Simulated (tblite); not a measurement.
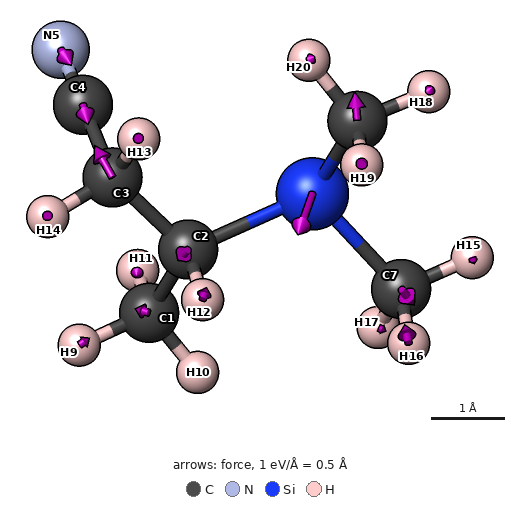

Starting geometry of C6H12NSi (charge +1) with the computed forces as purple arrows. The picture is a ball-and-stick view, seen at a tilt.

The calculation used GFN2-xTB geometry optimisation, gas phase in tblite. 

**What follows when this structure is relaxed?**

It isn't relaxed: the largest force vector, on the Si atom, is 1.95 eV/Å. The final displacements have little in common with the starting forces (cosine between the two patterns 0.17). The energy falls by 18.2 kcal/mol in 183 geometry steps. The largest move after the best rigid fit is that of an H atom, 1.88 Å. Largest moves by element: H 1.88 Å, N 1.71 Å, C 0.95 Å, Si 0.58 Å. Some distances before and after: C–Si 3.403 → 2.812 Å, C–C 1.487 → 1.437 Å, C–C 1.528 → 1.552 Å, C–Si 1.858 → 1.879 Å. Among the angles between lasting bonds that change: C–Si–C 111.0° → 122.9°, C–C–N 179.0° → 171.0°, C–Si–C 111.0° → 119.0°. Among other motions, groups turn about C–C by about 25°.

Timing: the GFN2-xTB geometry optimisation behind this (20 atoms in its input) took 1.6 s (wall time) on one thread of Arm Neoverse V1, with a peak memory of 0.18 GiB. The host was shared with other jobs.
